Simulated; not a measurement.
# A vibronic line shape, S = 30.6

A model of a colour centre with displaced harmonic modes; the modes are chosen for illustration and stand for no material. The left panel shows six vibrations and how strongly an electronic transition excites each, the right one the spectrum that follows at 600 K. The transition without any vibration lies at 3.559 eV (dashed).

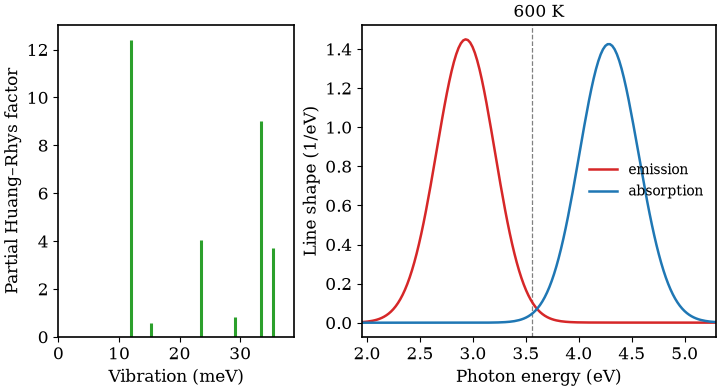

The Huang–Rhys factors add up to 30.60, the mean number of quanta that the transition leaves behind at low temperature. The mode at 33.5 meV carries the largest part of the relaxation energy, which is 0.71 eV in all. At absolute zero the zero-phonon line has a share exp(−30.60) = 5.1 × 10⁻¹⁴ of the line shape, before the factor of the photon energy that emission and absorption add, so the spectrum is all sideband. Emission peaks at 2.930 eV and absorption at 4.294 eV, on either side of the zero-phonon line.

Values given without a source come from calculations.

Measured cost: 0.43 s on 1 thread of Arm Neoverse N1, shared host (sum-sidebands (post-processing)).
